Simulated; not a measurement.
# Single-point calculation of CsRe

- system: CsRe (Pnma, 8 atoms in the cell)
- method: DFT PBE, scalar-relativistic, plane waves, PAW, no spin polarisation

The structure was made by swapping elements on the sites of another compound; it need not be a known phase. It belongs to a series of runs on one base structure; here: MnP type (Pnma, No. 62). Figures and captions count atoms from 1; the log counts them from 0 in places.

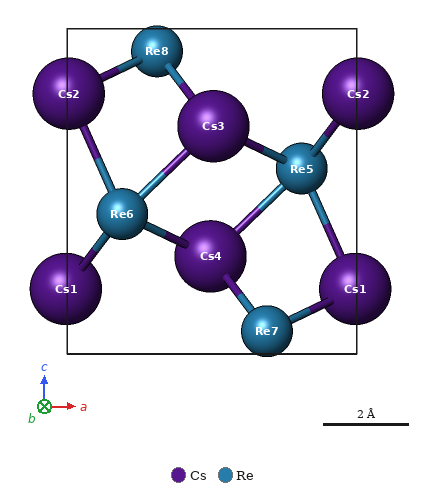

Fig. 1: The input geometry (ball-and-stick view of the cell of the calculation, along the b axis; atoms are numbered from 1 in the order of the input). Near neighbours in the crystal (not all of them lie inside the picture): Cs has 6 Re at 2.99 to 3.11 Å; Re has 6 Cs at 2.99 to 3.11 Å.

**Input file**
```yaml
crystal:
  lattice:
    - [6.8312273555, 0.0, 0.0]
    - [0.0, 4.1208145245, 0.0]
    - [0.0, 0.0, 7.6831827063]
  atoms:
    - { symbol: Cs, position: [0.995, 0.75, 0.2] }
    - { symbol: Cs, position: [0.005, 0.25, 0.8] }
    - { symbol: Cs, position: [0.505, 0.25, 0.7] }
    - { symbol: Cs, position: [0.495, 0.75, 0.3] }
    - { symbol: Re, position: [0.81, 0.75, 0.57] }
    - { symbol: Re, position: [0.19, 0.25, 0.43] }
    - { symbol: Re, position: [0.69, 0.25, 0.07] }
    - { symbol: Re, position: [0.31, 0.75, 0.93] }
basis:
  ecutwfc: 420
kpoints:
  mp_grid: { grid: [4, 4, 4] }
hamiltonian:
  xc: pbe
scf:
  occupations: { method: gaussian, width: 0.1 }
  lower_state_search: "off"
output:
  forces: true
  stress: true
  eigenvalues: true
```

Machine: 1 thread of Intel Xeon (Granite Rapids), 192 GiB of memory available, shared host.

Launched with:
```bash
dft run input.yaml --threads 1 --pin off --max-ram 2560MiB --backend cpu --events-out ev --progress --plain --runs-dir out
```

**The program's output**
```
Engine: dft, x86_64-unknown-linux-gnu
Pseudopotentials: kind: paw
Pseudopotential: Cs, paw, valence charge 9, recommended cutoff 420 eV (normal), Cs.paw
Pseudopotential: Re, paw, valence charge 15, recommended cutoff 420 eV (normal), Re.paw
Functional definition: PBE
  parameter kappa = 0.804
  parameter beta = 0.06672455060314922
  exchange = pbe_x(kappa = kappa, mu = beta*pi^2/3)
  correlation = pbe_c(beta = beta)
Crystal: 8 atoms, lattice volume = 216.283 Å³
Basis set: ecut = 420 eV, 4191 PW (Γ), exchange–correlation on 96×60×108 points (8 copies of the dense FFT grid, shifted against one another)
Bands: 58, of which v1, the nominal top of the filled ones, is band 48 counted from 1 (47 counted from 0)
Symmetry: 8 space group operations
Space group: Pnma (ITA 62), of the structure as read, at distance tolerance 6.0e-5 Å
k-points: 27 of 64
Non-local potential: Cs, projectors of the file, l = 0: 3, l = 1: 2, l = 2: 2, l = 3: 2
Non-local potential: Re, projectors of the file, l = 0: 3, l = 1: 2, l = 2: 2, l = 3: 1
PAW form: soft (Blöchl's): semilocal exchange-correlation on the pseudo side does not see the compensation charge
PAW one-centre angular grid: Cs, 194 points (default); XC on 64 Gauss nodes
PAW one-centre angular grid: Re, 590 points (default); XC on 64 Gauss nodes
Initial density: superposition of atomic densities (neutral atoms: chi_scale 0, normalization atom), corrected by the library's trained network
Initial wavefunctions: pseudopotential atomic-orbital guess
Functional: x = pbe(κ = 0.804, μ = 0.2195149727645171), c = pbe(β = 0.06672455060314922)
SCF iter   1: F=—  HF=-66126.381649 eV  |F-HF|=—  |Δ(HF+E_count)|=         —  Δρ=1.82e-2  dr2=1.36e0  ethr=1.77e-3  ⟨swp⟩=9.0  Hψ=6447  notcnv=0
preconditioner: auto → Kerker (q_TF=auto, 2.383 Å⁻¹)  [metal: Δε(μ)=0.015 eV  Ē_g=5.541 eV  σ=0.100 eV  W_gap=0.08  n_scr=42 (ndim 8)  ℏωp=18.9 eV  f_vac=0.000  D(μ)=20.26/eV (n_scr^D=266)]
SCF iter   2: F=—  HF=-66126.188490 eV  |F-HF|=—  |Δ(HF+E_count)|=   1.93e-1  Δρ=9.25e-3  dr2=4.00e-1  ethr=1.41e-3  ⟨swp⟩=2.0  Hψ=1962  notcnv=0  defer=2
SCF iter   3: F=—  HF=-66126.119976 eV  |F-HF|=—  |Δ(HF+E_count)|=   6.85e-2  Δρ=2.04e-3  dr2=1.06e-2  ethr=4.16e-4  ⟨swp⟩=2.0  Hψ=2173  notcnv=0  defer=26
SCF iter   4: F=—  HF=-66126.117418 eV  |F-HF|=—  |Δ(HF+E_count)|=   2.56e-3  Δρ=9.78e-4  dr2=3.27e-3  ethr=1.10e-5  ⟨swp⟩=2.0  Hψ=2438  notcnv=0  defer=28
SCF iter   5: F=—  HF=-66126.116785 eV  |F-HF|=—  |Δ(HF+E_count)|=   6.32e-4  Δρ=2.81e-4  dr2=2.66e-4  ethr=3.40e-6  ⟨swp⟩=2.1  Hψ=1991  notcnv=0  defer=28
SCF iter   6: F=—  HF=-66126.116780 eV  |F-HF|=—  |Δ(HF+E_count)|=   5.76e-6  Δρ=1.53e-4  dr2=7.98e-5  ethr=2.77e-7  ⟨swp⟩=2.1  Hψ=2278  notcnv=0  defer=28
SCF iter   7: F=—  HF=-66126.117031 eV  |F-HF|=—  |Δ(HF+E_count)|=   2.51e-4  Δρ=5.84e-5  dr2=8.63e-6  ethr=8.31e-8  ⟨swp⟩=2.0  Hψ=1962  notcnv=0  defer=45
SCF iter   8: F=—  HF=-66126.117030 eV  |F-HF|=—  |Δ(HF+E_count)|=   6.74e-7  Δρ=1.53e-5  dr2=5.26e-7  ethr=8.99e-9  ⟨swp⟩=2.0  Hψ=2387  notcnv=0  defer=45
SCF iter   9: F=-66126.117030 eV  HF=-66126.117030 eV  |F-HF|=4.03e-9  |Δ(HF+E_count)|=   7.40e-8  Δρ=3.79e-6  dr2=3.85e-8  ethr=1.04e-10  ⟨swp⟩=9.9  Hψ=5916  notcnv=0
SCF 1 converged in 9 iterations: F = -66126.117030 eV  dr2 = 3.85e-8
  greatest PAW one-centre occupation: 0.999 electrons in one spin orbital (limit 2), on the Re atom at site 7 (counted from 0), in its partial waves of l = 0
```

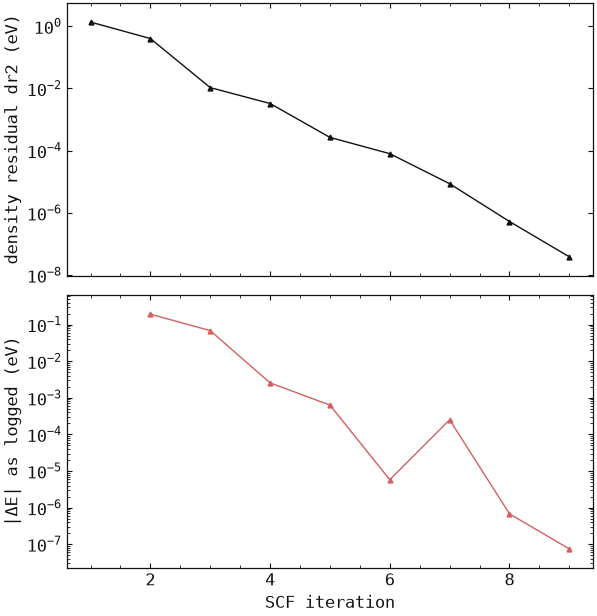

Fig. 2: Convergence of the self-consistent field: density residual dr2 and size of the energy change against the SCF iteration. The residual falls at every step.

```
SCF converged after 9 iterations
Free energy (F): -66126.117030 eV
Harris-Foulkes:  -66126.117030 eV  (|F-HF|=4.03e-9)
Internal energy: -66126.008158 eV  (E = F + TS)
E sigma→0 (E₀):  -66126.062594 eV
Entropy (-TS):   -0.108872 eV (-13.609 meV/atom)
Fermi energy:    12.133882 eV
--- Per-component energies (eV) ---
  E_band       = -880.668757
  E_kinetic    = 2726.073528
  E_local      = -6137.547405  (includes V_loc(G=0)·N_el)
  E_nonlocal   = 350.539856
  E_hartree    = 2273.486790
  E_xc         = -2296.235112
  E_vxc        = -1703.087717  (∫ρ·V_xc dr)
  E_paw        = -54911.370214  (= ΣΔE_a)
  E_vpaw       = -663.626515  (= ΣTr[D̂ρ^β])
  E_aug_tail   = -0.000320  (compensation charges beyond the density's cutoff)
  E_ewald      = -8130.955282
  E_smearing   = -0.108872  (= −TS)
  E_closure    = 0.000000  (closes the sum)
  Σ components = -66126.117030   (vs F -66126.117030, Δ=0.00e0)
--- Forces (eV/Å), atoms counted from 1 ---
  atom   1  Cs    -0.36442313     0.00000000    -0.08952126
  atom   2  Cs     0.36442313     0.00000000     0.08952126
  atom   3  Cs     0.36442313     0.00000000    -0.08952126
  atom   4  Cs    -0.36442313     0.00000000     0.08952126
  atom   5  Re     1.80057276    -0.00000000    -1.09058332
  atom   6  Re    -1.80057276     0.00000000     1.09058332
  atom   7  Re    -1.80057276     0.00000000    -1.09058332
  atom   8  Re     1.80057276     0.00000000     1.09058332
  max |Σ_I F_I| component: 4.44e-16 eV/Å
--- Stress (GPa, compression-positive) ---
       -1.756483       0.000000       0.000000
        0.000000      -4.617050       0.000000
        0.000000       0.000000       3.048444
  P = ⅓ Tr σ = -1.1084 GPa (-11.084 kbar)
--- Band table (eV; the first three rows and the last of 27) ---
  k-point 0: bands = ["-67.0935", "-67.0934", "-67.0923", "-67.0923", "-29.0784", "-29.0759", "-29.0617", "-29.0604", "-29.0475", "-29.0467", "-29.0464", "-29.0464", "-28.9835", "-28.9785", "-28.9781", "-28.9754", "-10.0412", "-9.7619", "-9.6137", "-9.4117", "1.4486", "1.8222", "2.0318", "2.5625", "3.2562", "3.4361", "3.4932", "3.5355", "3.7265", "3.9886", "4.1502", "4.3673", "8.9017", "9.7619", "10.6185", "10.6789", "10.7114", "10.8763", "10.8814", "10.9104", "11.2964", "11.4258", "11.4335", "11.6352", "11.7363", "11.7821", "11.8259", "11.8918", "12.0997", "12.3000", "12.3271", "12.3553", "12.4926", "12.6772", "12.7552", "13.7883", "14.6242", "15.0363"]
  k-point 1: bands = ["-67.0935", "-67.0934", "-67.0923", "-67.0923", "-29.0781", "-29.0763", "-29.0615", "-29.0606", "-29.0473", "-29.0466", "-29.0465", "-29.0464", "-28.9827", "-28.9789", "-28.9781", "-28.9758", "-10.0105", "-9.8263", "-9.5613", "-9.4318", "1.5128", "1.8204", "2.0828", "2.5549", "3.2606", "3.3523", "3.3842", "3.6134", "3.6594", "3.9442", "4.1849", "4.3383", "9.3090", "9.8278", "10.5098", "10.6025", "10.8089", "10.9150", "10.9554", "11.0787", "11.2321", "11.3457", "11.5059", "11.5750", "11.6617", "11.7492", "11.8042", "11.9126", "11.9237", "12.2527", "12.2995", "12.4496", "12.5302", "12.6858", "12.7291", "13.2377", "13.8127", "15.3943"]
  k-point 2: bands = ["-67.0935", "-67.0935", "-67.0923", "-67.0923", "-29.0772", "-29.0772", "-29.0611", "-29.0611", "-29.0469", "-29.0469", "-29.0465", "-29.0465", "-28.9808", "-28.9808", "-28.9769", "-28.9769", "-9.9293", "-9.9293", "-9.4864", "-9.4864", "1.6731", "1.6731", "2.3572", "2.3572", "3.2856", "3.2856", "3.3986", "3.3986", "3.8227", "3.8227", "4.2645", "4.2645", "9.9050", "9.9050", "10.4882", "10.4882", "11.0117", "11.0117", "11.0519", "11.0519", "11.3155", "11.3155", "11.3948", "11.3948", "11.3969", "11.3969", "12.0357", "12.0357", "12.0625", "12.0625", "12.1728", "12.1728", "12.6822", "12.6822", "12.7025", "12.7025", "14.5428", "14.5428"]
  k-point 26: bands = ["-67.0928", "-67.0928", "-67.0928", "-67.0928", "-29.0737", "-29.0737", "-29.0737", "-29.0737", "-29.0481", "-29.0481", "-29.0481", "-29.0481", "-28.9781", "-28.9781", "-28.9781", "-28.9781", "-9.6342", "-9.6342", "-9.6342", "-9.6342", "2.1657", "2.1657", "2.1657", "2.1657", "2.9550", "2.9550", "2.9550", "2.9550", "3.4856", "3.4856", "3.4856", "3.4856", "10.1253", "10.1253", "10.1253", "10.1253", "11.4168", "11.4168", "11.4168", "11.4168", "11.7446", "11.7446", "11.7446", "11.7446", "12.0059", "12.0059", "12.0059", "12.0059", "12.4573", "12.4573", "12.4573", "12.4573", "13.1169", "13.1169", "13.1169", "13.1169", "15.0956", "15.0956"]
```

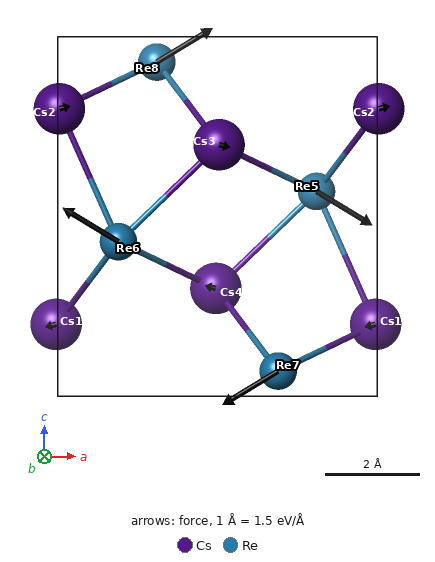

Fig. 3: Forces on the atoms as black arrows (ball-and-stick view of the cell of the calculation, along the b axis; atoms are numbered from 1 in the order of the input). The largest act on all 4 Re atoms (2.11 eV/Å). The geometry is not a stationary point of this energy.

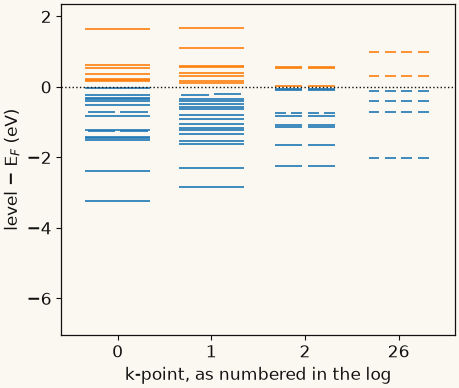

Fig. 4: Kohn–Sham levels near the Fermi level (dotted) at the few k-points that the log prints; levels within 0.02 eV of each other stand side by side. The system is metallic on the full mesh.

**Results in brief**

```tsv
quantity	value
outcome	converged
space group (tolerance 0.01 Å)	Pnma (62)
electrons treated	96
free energy	−66126.1170 eV
Fermi energy	12.134 eV
gap on the k-point mesh	none (metallic)
pressure	−1.11 GPa
largest force (length of the vector)	2.105 eV/Å
wall time	11 s
peak memory	0.63 GiB
```

**Remarks**

Spin–orbit coupling is left out, which matters for Re.
